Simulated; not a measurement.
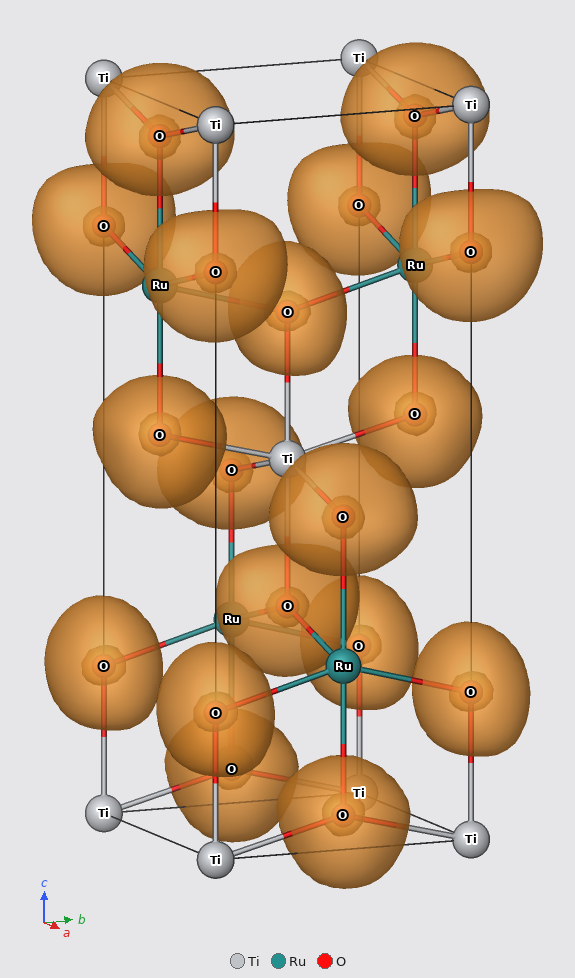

The picture shows: TiRuO4. Isosurface of the ELF at 0.6 (orange), seen slightly off an axis. Only the valence region is drawn (cores and ρ < 0.01 e/Å³ removed). Sticks mark near contacts.

Space group I-4m2; a structure generated by program, which may or may not match a known phase; computed without spin polarisation.

The calculation used DFT PBE, scalar-relativistic, plane waves, PAW.

Core electrons are frozen (PAW), and the valence fields are smoothed inside the atomic spheres.

```
Ti Ru O
1.0
     3.77991    0.00000    0.00000
     0.00000    3.77991    0.00000
     0.00000    0.00000   10.13210
Ti Ru O
2 2 8
Direct
  0.00000 0.00000 0.00000
  0.50000 0.50000 0.50000
  0.00000 0.50000 0.25000
  0.50000 0.00000 0.75000
  0.00000 0.50000 0.45327
  0.50000 0.00000 0.95327
  0.00000 0.00000 0.20041
  0.50000 0.50000 0.70041
  0.00000 0.50000 0.04673
  0.50000 0.00000 0.54673
  0.00000 0.00000 0.79959
  0.50000 0.50000 0.29959
```

### Describe the localisation domains.

At this value the surface marks out eight regions wrapped around O (the valence shell of each), counted in one cell of 12 atoms. Any copies at cell faces, edges or corners count once.

Values along some short contacts:
Ti–O (1.95 Å): the ELF peaks at about 0.85 in the valence shell of O, 0.6 Å from its nucleus, and is about 0.20 at the midpoint (no localised pair shows between them). Ru–O (1.96 Å): the ELF peaks at about 0.80 in the valence shell of O, 0.6 Å from its nucleus, and drops to about 0.20 between the two atoms: no shared electron pair shows on this line.

Timing: the PBE single point behind this (6 atoms in its input) needed 7.5 min of wall time on one thread of Intel Xeon at 2.5 GHz (Skylake/Cascade Lake), with a peak memory of 1 GiB. Launch command: `dft run input.yaml --threads 1 --pin off --max-ram 2560MiB --backend cpu --events-out ev --progress --plain --runs-dir out`. The host was shared, and the program was a development build.
